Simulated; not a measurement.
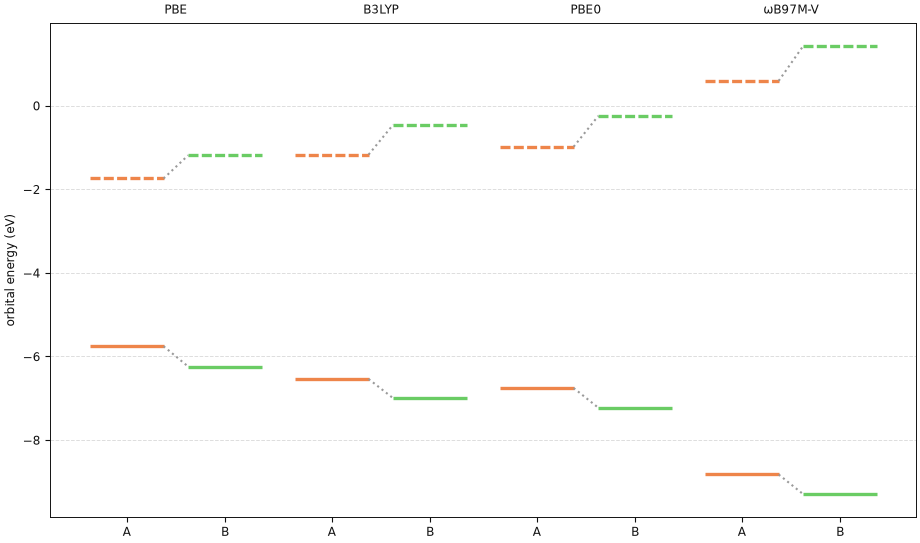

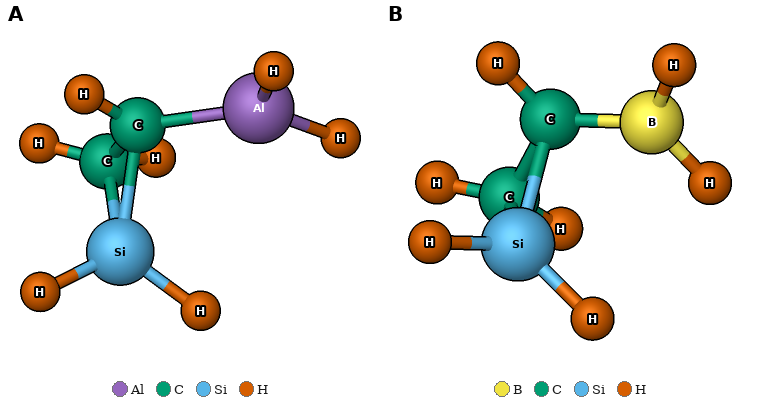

One change: A, C₂H₇AlSi (SMILES [AlH2][C@H]1C[SiH2]1), becomes B, C₂H₇BSi (SMILES B[C@H]1C[SiH2]1). AlH₂ on C is replaced by BH₂. HOMO (solid) and LUMO (dashed) computed in def2-TZVPP at PBE0-D4/def2-TZVP geometries, both minima by their frequencies, gas phase. Empty levels above zero depend strongly on the basis.

Question: What does the change do to HOMO and LUMO?

Answer: PBE: the HOMO falls by 0.49 eV, the LUMO rises by 0.55 eV, and the separation goes from 4.01 to 5.06 eV. B3LYP: the HOMO falls by 0.46 eV, the LUMO rises by 0.72 eV, and the separation goes from 5.37 to 6.55 eV. PBE0: the HOMO falls by 0.47 eV, the LUMO rises by 0.74 eV, and the separation goes from 5.77 to 6.98 eV. ωB97M-V: the HOMO falls by 0.47 eV, the LUMO rises by 0.84 eV, and the separation goes from 9.42 to 10.73 eV.

Question: Do the functionals agree on the effect?

Answer: They agree on the direction for both levels; the HOMO shift lies between −0.49 and −0.46 eV and the LUMO shift between 0.55 and 0.84 eV, while the separations themselves differ by up to 5.7 eV between functionals.
